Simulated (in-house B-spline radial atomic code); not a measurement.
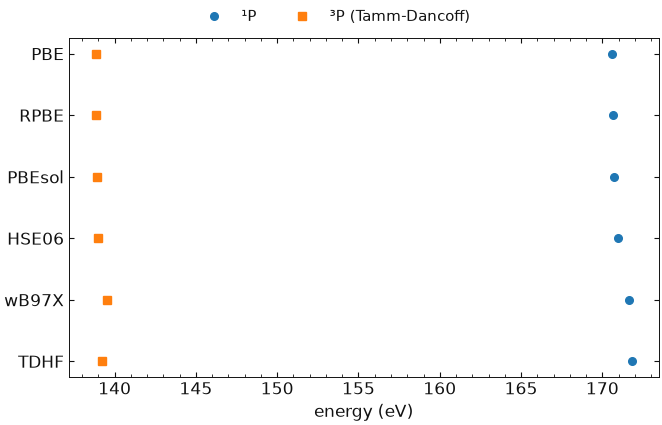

System: Cf²⁰⁺ in [Xe] 4f14 5d10. All runs are linear response, scalar-relativistic (spin-free X2C), without spin-orbit coupling, computed with an in-house B-spline radial code. The plot shows the lowest ¹P (full response) and ³P (Tamm-Dancoff) excitations, 5d→5f, by HSE06, PBE, PBEsol, RPBE, TDHF and wB97X.

**How far do the methods spread?**

The ¹P energy runs from 170.6 eV (PBE) to 171.8 eV (TDHF), the ³P energy from 138.8 eV (PBE) to 139.5 eV (wB97X). The gap between the two (full singlet less Tamm-Dancoff triplet) is smallest for PBE (31.8 eV) and largest for TDHF (32.6 eV). Spin-orbit splitting, absent here, is large and would split and mix these terms.

Timing: 5 timed runs behind this needed 7.4 to 11 s of wall time each (median 8.9 s), on one thread of Arm Neoverse N1. The hosts were shared with other jobs.
